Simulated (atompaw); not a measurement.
## Gd: pseudopotential generation

- system: gadolinium (Gd, Z = 64), core [Kr], reference valence 4d10 4f7 5s2 5p6 5d1 6s1.5 6p0 (an ion of charge +0.5), valence charge 28.
- method: PAW (atompaw) potential, PBE, scalar-relativistic, made with atompaw 4.2.0.5

## Input
```
Gd 64
GGA-PBE scalarrelativistic loggrid 2001 logderivrange -13 5 451
6 6 5 4 0 0
6 0 1.5
6 1 0
5 2 1
4 3 7
0 0 0
c
c
c
c
v
v
c
c
c
v
v
c
v
v
v
3
3.00 2.20 2.25 1.55
n
n
n
y
-0.25
n
modrrkj vanderbiltortho besselshape
4 0 vpsmatchnc
2.25
2.35
2.65
3.00
0.70
1.10
1.50
1.50
```

The lines that ask for output files, and the closing END, are left off the end of the input.

Hardware: 1 CPU thread, shared host.

Command:
```bash
atompaw < Gd.input > Gd.log
```

## Output
```
 Completed calculations for Gd (AE)

 Exchange-correlation type: GGA, Perdew-Burke-Ernzerhof

 Radial integration grid is logarithmic
 r0 =   1.0575335E-04 h =   6.7682145E-03   n =      2001 rmax =   8.0000000E+01

 Scalar relativistic calculation

 AEatom converged in  33 iterations
   nz     =  64.00
   delta  =       6.518832075568E-15

 All Electron Orbital energies:
  n  l      occupancy      energy
  1  0      2.0000000E+00 -3.6828695E+03
  2  0      2.0000000E+00 -6.0827393E+02
  3  0      2.0000000E+00 -1.3502253E+02
  4  0      2.0000000E+00 -2.7374807E+01
  5  0      2.0000000E+00 -3.8775544E+00
  6  0      1.5000000E+00 -4.8660551E-01
  2  1      6.0000000E+00 -5.4128476E+02
  3  1      6.0000000E+00 -1.1427351E+02
  4  1      6.0000000E+00 -2.0536109E+01
  5  1      6.0000000E+00 -2.2255943E+00
  6  1      0.0000000E+00 -2.5316828E-01
  3  2      1.0000000E+01 -8.6898508E+01
  4  2      1.0000000E+01 -1.1078642E+01
  5  2      1.0000000E+00 -3.9265387E-01
  4  3      7.0000000E+00 -8.6067224E-01

 Total energy
   Total                    :   -22542.04280444866163

 ---
 Completed calculations for Gd (SC)

 Exchange-correlation type: GGA, Perdew-Burke-Ernzerhof

 Radial integration grid is logarithmic
 r0 =   1.0575335E-04 h =   6.7682145E-03   n =      2001 rmax =   8.0000000E+01

 Scalar relativistic calculation

 SCatom converged in   4 iterations
   nz     =  64.00
   delta  =       7.048119922067E-16

 Valence Electron Orbital energies:
  n  l      occupancy      energy
   5  0      2.0000000E+00 -3.8775544E+00
   6  0      1.5000000E+00 -4.8660551E-01
   5  1      6.0000000E+00 -2.2255943E+00
   6  1      0.0000000E+00 -2.5316828E-01
   4  2      1.0000000E+01 -1.1078642E+01
   5  2      1.0000000E+00 -3.9265387E-01
   4  3      7.0000000E+00 -8.6067225E-01

 Total energy
   Total                    :   -22542.04280443463722
   Valence                  :    -1196.24841039291505

 PAW parameters:
       lmax =            3
         rc =    3.0023901880053487
        irc =         1516
   rc_shape =    2.2140568406952923
    rc_vloc =    2.2594741536332341
    rc_core =    1.5571530784451237
   Vloc: VPS match (norm-conservation) with l= 4;e=   0.0000E+00
   Projector type: modified RKKJ projectors + Vanderbilt ortho.
   Bessel compensation charge shape zeroed at   2.2141E+00

 Number of basis functions     8
 No.   n  nodes  l      Energy         Cp coeff         Occ
  1    5    4    0   -0.3877554E+01 -0.5972795E+01  0.2000000E+01
  2    6    5    0   -0.4866055E+00 -0.3964155E+02  0.1500000E+01
  3    5    3    1   -0.2225594E+01 -0.7070014E+01  0.6000000E+01
  4    6    4    1   -0.2531683E+00 -0.7600661E+02  0.0000000E+00
  5    4    1    2   -0.1107864E+02 -0.5932091E-01  0.1000000E+02
  6    5    2    2   -0.3926539E+00 -0.1476739E+02  0.1000000E+01
  7    4    0    3   -0.8606722E+00  0.7408655E+00  0.7000000E+01
  8  999    1    3   -0.2500000E+00  0.1631327E+01  0.0000000E+00

 Eigenvalues of overlap operator (in the basis of projectors):
    1        3.22916886E-01
    2        4.48223185E-01
    3        7.08137880E-01
    4        7.14487575E+00
    5        8.08570248E+01
    6        4.93780560E+02
    7        9.11102513E+02
    8        3.09887426E+03

 Orbital leakage outside PAW augmentation regions
   orb  is_core?  %out_of_sphere
   1 0    T           0.00
   2 0    T           0.00
   3 0    T           0.00
   4 0    T           0.00
   5 0    F           0.28
   6 0    F          72.48
   2 1    T           0.00
   3 1    T          -0.00
   4 1    T           0.00
   5 1    F           1.74
   6 1    F          90.78
   3 2    T           0.00
   4 2    F           0.00
   5 2    F          32.50
   4 3    F           0.42

 Summary of PAW energies
   Total valence energy     :  -1196.24840914775700
   Smooth energy            :    131.98943088475613
   One center               :  -1328.23784003251308
   Smooth kinetic           :    298.59146891700101
   Vloc energy              :   -141.07730537814498
   Smooth exch-corr         :    -35.21816293403323
   One-center xc            :   -461.66115331691611
```

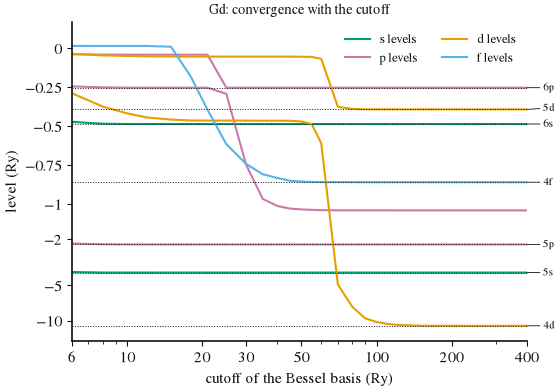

Figure 1. The pseudo-atom Hamiltonian at the reference potential is diagonalised in spherical Bessel functions (20 bohr box) up to the cutoff. Curves: the lowest levels of each channel that holds a bound state. Dotted lines: the all-electron valence levels.

- Ghost states: ghost state below the valence levels: p at -15.5 eV. A ghost is a state of the pseudo-atom that lies below a valence level of its channel, or is bound in a channel without one, and matches no all-electron valence level; bound levels above the valence ones can be real empty states. In Ry: p -1.14.
- All-electron valence levels: 5s: -3.9 Ry; 6s: -0.49 Ry; 5p: -2.23 Ry; 6p: -0.25 Ry; 4d: -11.1 Ry; 5d: -0.39 Ry; 4f: -0.86 Ry.

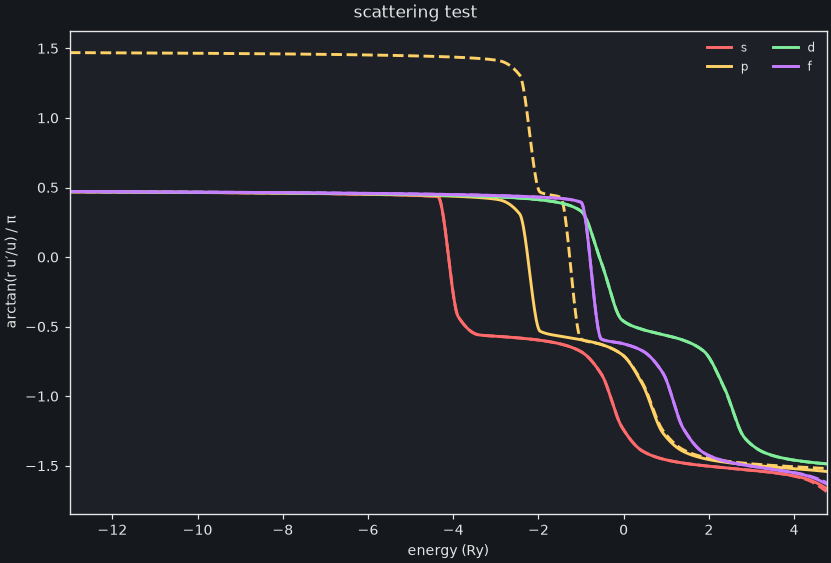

Figure 2. Unwrapped phase arctan(r u′/u) in units of π against energy, all-electron (solid) and pseudo (dashed); the pseudo phase is matched to the all-electron one at the reference energy. Here u = r R(r). A near-vertical step is a level narrower than the spacing of the points behind the curves.

- Ghost states: Going away from the reference energies, the phases part by more than π/2 in: p at about -1.2 Ry (below its reference energy, pseudo phase higher, at the flagged ghost). Such a step is either a state that only one of the two atoms has or an ordinary level shifted in energy. The separate test gives: ghost state below the valence levels: p at -15.5 eV.
- Range over which the phases agree within 0.05 rad: s: up to about 4.6 Ry; p: between about -1.1 and 0.6 Ry; d: over the whole range drawn; f: up to about 4.9 Ry.
- First channel to depart above its reference energy: the p channel: its phase error passes 0.05 rad 0.8 Ry above its reference energy, against 5.1 Ry for s.

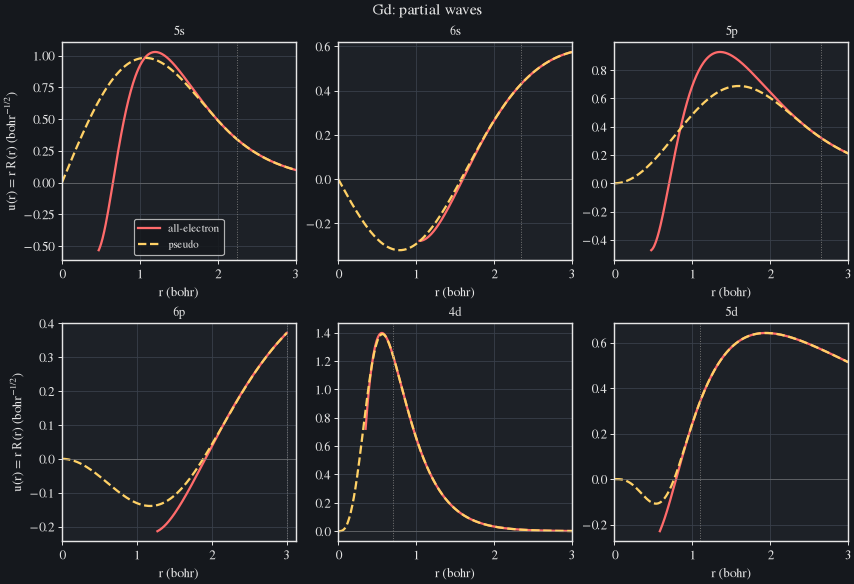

Figure 3. Partial waves u(r) = r R(r), all-electron (solid) and pseudo (dashed). Dotted lines mark the matching radii. The innermost oscillations of some all-electron curves aren't drawn. Pseudo-waves: 5s has no node; 6s has a node at about 1.6 bohr; 5p has no node; 6p has a node at about 1.9 bohr; 4d has no node; 5d has a node at about 0.8 bohr. A node in 6s, 6p and 5d is allowed, since a lower shell of the same l is also in the valence.

## Key numbers

- outcome: generated, with a ghost state
- cutoffs needed: 300 Ry and over 300 Ry (the cutoffs, on a coarse ladder, from which the occupation-weighted sum of valence levels, in a spherical-Bessel basis at the reference potential, stays within 10 and 1 mRy of its value at 400 Ry); ghost states and empty shells don't enter this sum
- ghost test: ghost state below the valence levels: p at -15.5 eV (spherical-Bessel basis up to 400 Ry, 20 bohr box)
- lowest eigenvalue of the overlap operator S in a Bessel basis (separate test): 0.043 (f channel)
- overlap eigenvalues printed by atompaw (projector basis): 0.323, 0.448, 0.708, 7.14, 80.9, 494, 911, 3.1e+03
- share of each valence orbital outside the PAW sphere: 5s 0 %, 6s 72 %, 5p 2 %, 6p 91 %, 4d 0 %, 5d 32 %, 4f 0 %
- range over which the phases arctan(r u′/u) at the test radius agree within 0.05 rad (a looser test near the poles than one of phase shifts): s: up to about 4.6 Ry; p: between about -1.1 and 0.6 Ry; d: over the whole range computed; f: up to about 4.9 Ry
- valence energy, all-electron and PAW: −1196.2484 and −1196.2484 Ry
- wall time: 9.1 s

## Remarks

The potential has a bound ghost state, so it can't be used as it stands. The overlap operator is close to singular, which makes the set fragile in plane-wave runs.
